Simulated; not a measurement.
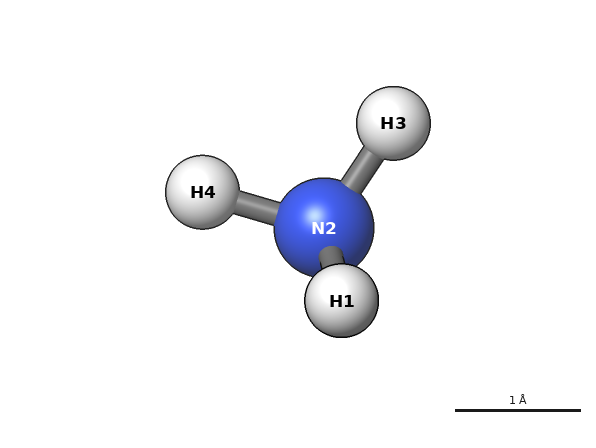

Computed geometry: PBE0-D4/def2-TZVP optimisation.

How are the neighbours of atom 2 arranged?

Answer. N2 has 3 neighbours (H1 at 1.01, H3 at 1.01, H4 at 1.01 Å); the arrangement is trigonal pyramidal.

Timing: a run of the PBE0-D4/def2-TZVP relaxation behind this (4 atoms in its input) took 0.65 s of wall time on 4 threads of Arm Neoverse V2. The host was shared with other jobs. The program was a development build.
